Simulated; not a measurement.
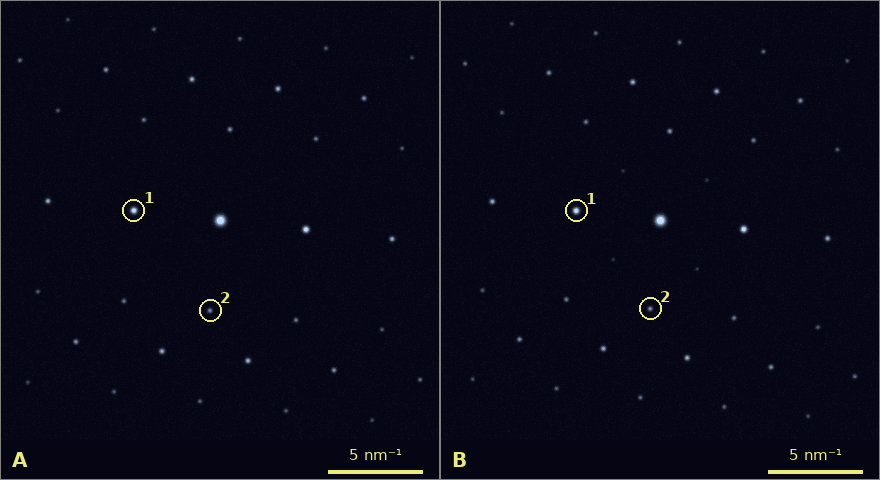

Kinematic electron diffraction patterns (300 kV, B = 0.5 Å², same scale) along [111] of the run's own cell, for the start and the end of one relaxation of SrOs2 with the program, DFT PBE, scalar-relativistic, plane waves, PAW. k mesh 20×20×20. The start is a generated model structure, and the relaxation ends in the nearest stationary point of its symmetry, not necessarily the ground state. Spot 1 is -1 1 0 and spot 2 is -1 -1 2 in both.

Start structure:

```
Sr Os
1.0
    -1.56906    1.56906    6.33148
     1.56906   -1.56906    6.33148
     1.56906    1.56906   -6.33148
Sr Os
1 2
Cartesian
  0.0000 0.0000 0.0000
  0.0000 0.0000 8.8985
  0.0000 0.0000 3.7645
```

Q: Which pattern belongs to the start structure, and which to the relaxed one?

A: B is the start: its cell gives d(1) = 2.219 Å, d(2) = 2.094 Å and an angle of 90.0°. A is the relaxed structure, with d(1) = 2.163 Å (-2.5 %), d(2) = 2.053 Å (-2.0 %) and 90.0°.

Q: Summarise the relaxation behind the change.

A: The volume changed by -2.2 % to 20.32 Å³ an atom; with the mean shift removed, the atoms moved by up to 0.04 Å relative to the cell; the space group stayed I4/mmm (No. 139); the free energy fell by 5.4 meV an atom. Relaxed cell: a = 6.869 Å, b = 6.869 Å, c = 6.869 Å, α = 154.27°, β = 154.27°, γ = 36.70°.

Run time: a run of the PBE cell relaxation behind this (3 atoms in its input) took 6 min on one thread of Arm Neoverse V2, with a peak memory of 0.97 GiB. The command was `dft run input.yaml --threads 1 --pin off --max-ram 2560MiB --backend cpu --events-out ev --progress --plain --runs-dir out`. The host was shared with other jobs. The program was a development build.
